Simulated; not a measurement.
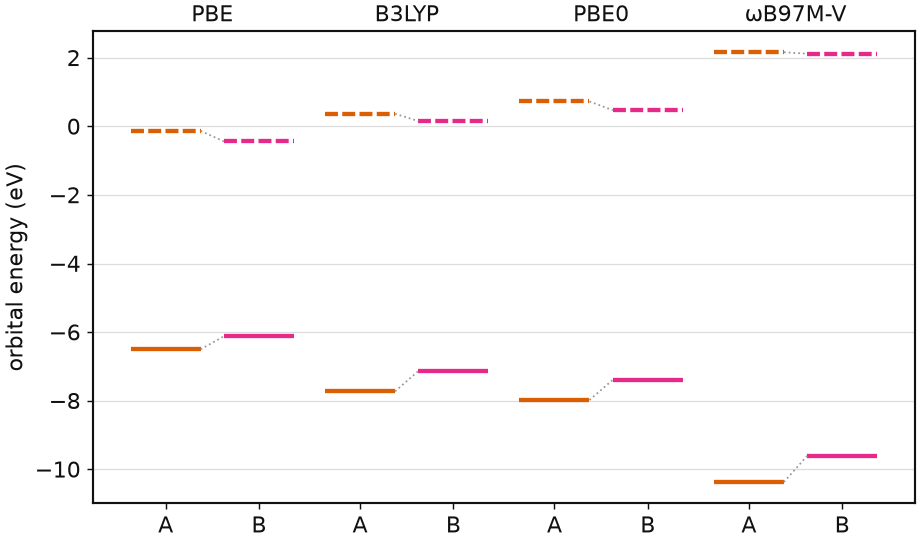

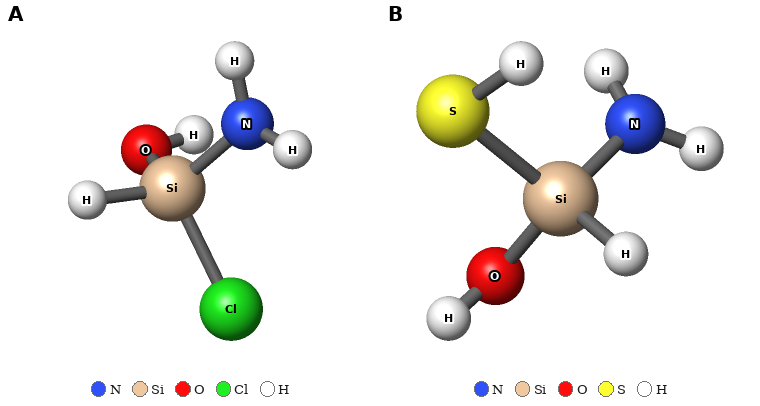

One change: A, SiNH₄OCl (SMILES N[Si@@H](O)Cl), becomes B, SiNH₅SO (SMILES N[Si@H](O)S). Cl on Si is replaced by SH. HOMO (solid) and LUMO (dashed) computed in def2-TZVPP at PBE0-D4/def2-TZVP geometries, both minima by their frequencies, gas phase. Empty levels above zero depend strongly on the basis.

What does the change do to HOMO and LUMO?

Answer. PBE: the HOMO rises by 0.38 eV, the LUMO falls by 0.31 eV, and the separation goes from 6.37 to 5.68 eV. B3LYP: the HOMO rises by 0.59 eV, the LUMO falls by 0.21 eV, and the separation goes from 8.09 to 7.29 eV. PBE0: the HOMO rises by 0.59 eV, the LUMO falls by 0.26 eV, and the separation goes from 8.71 to 7.86 eV. ωB97M-V: the HOMO rises by 0.76 eV, the LUMO falls by 0.04 eV, and the separation goes from 12.53 to 11.73 eV.

Do the functionals agree on the effect?

Answer. They agree on the direction for both levels; the HOMO shift lies between 0.38 and 0.76 eV and the LUMO shift between −0.31 and −0.04 eV, while the separations themselves differ by up to 6.2 eV between functionals.
